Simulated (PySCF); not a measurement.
**C3H7Al2Cl4F: density, localisation and related maps**

Input

```
{"job": {"kind": "nmr", "xc": "PBE0", "basis": "pcSseg-1"}, "charge": 0, "multiplicity": 1}
C     -1.325623    -1.832383     0.705510
Al    -1.327956     0.021271     0.004505
C     -2.547788     1.424869    -0.686167
Cl     0.118637     1.139465     1.293248
Al     1.671643     0.945786    -0.220992
F      2.151898     2.501808    -0.493090
C      3.063785    -0.358877     0.449001
Cl     2.709472    -2.089461     0.574599
Cl     3.651467     0.002600    -1.241847
Cl     0.324063    -0.047797    -1.564730
H     -0.336819    -2.154703     1.057987
H     -1.636444    -2.566662    -0.044845
H     -2.009138    -1.963468     1.549862
H     -2.020699     2.309886    -1.066727
H     -3.235048     1.788391     0.084959
H     -3.183154     1.068459    -1.502809
H      3.924707    -0.177154     1.091625
```

Run with:

```sh
OMP_NUM_THREADS=1 python probes_run.py task.json out
```

Geometry: GFN2-xTB.

All numbers below come from PySCF 2.14.0, PBE0/pcSseg-1, SCF density, gas phase, non-relativistic.

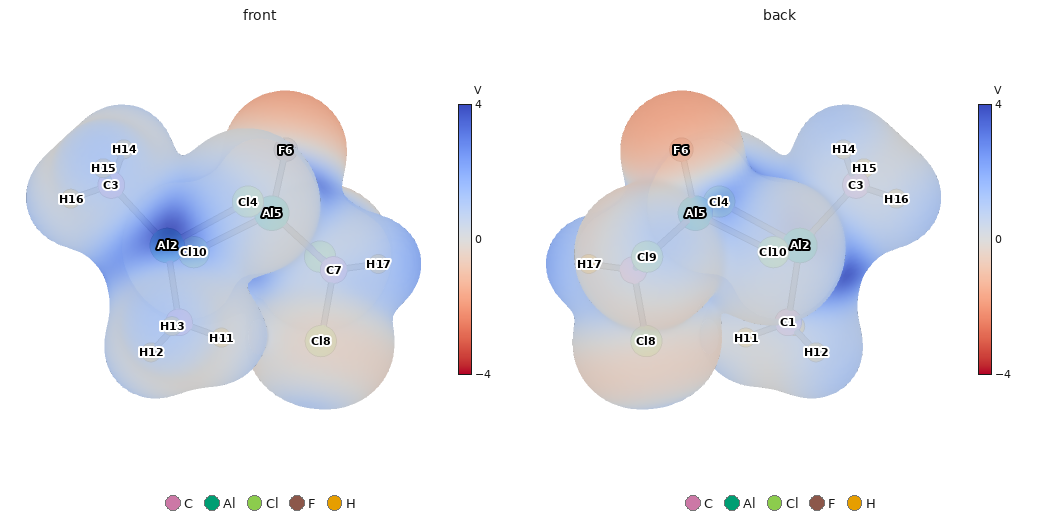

Figure 1. The molecular electrostatic potential painted on the density surface at 0.004 e/bohr³, seen from the front and from behind; the colour scale runs from red (negative) to blue (positive).

Which sites attract a positive test charge, and which a negative one?

A positive charge is drawn to the negative regions and a negative charge to the positive ones. The most negative region (about −1.6 V, or −37 kcal/mol for a unit charge) lies over F6, the most positive (about +3.5 V, or +81 kcal/mol for a unit charge) over Al2. Cl8 shows a σ-hole: about +0.9 V, or +21 kcal/mol for a unit charge at the tip opposite its bond, against about −0.1 V on its flanks.

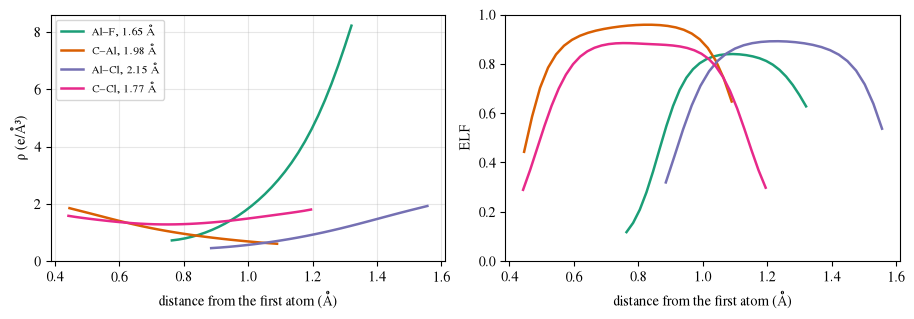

Figure 2. Total electron density and electron localisation function along straight lines between neighbouring atoms. The curves leave out the atomic cores.

What can be read from the curves?

Al–F (1.65 Å): ρ at the midpoint is about 0.85 e/Å³; the ELF peaks at about 0.85 in the valence shell of F, 0.6 Å from its nucleus, and is about 0.30 at the midpoint.
C–Al (1.98 Å): ρ is about 0.7 e/Å³ halfway; the ELF peaks at about 0.95 between the atoms, as expected for a polar covalent bond.
Al–Cl (2.15 Å): the density is about 0.67 e/Å³ at the midpoint; the ELF peaks at about 0.90 in the valence shell of Cl, 0.9 Å from its nucleus, and is about 0.85 at the midpoint.
C–Cl (1.77 Å): the density is about 1.3 e/Å³ at the midpoint; the ELF peaks at about 0.90 between the atoms (a shared electron pair).

Cost: the PBE0/pcSseg-1 NMR shielding run behind this (17 atoms in its input) took 2.1 min of wall time on one thread of Arm Neoverse N1, with a peak memory of 1.2 GiB. The host was shared with other jobs.
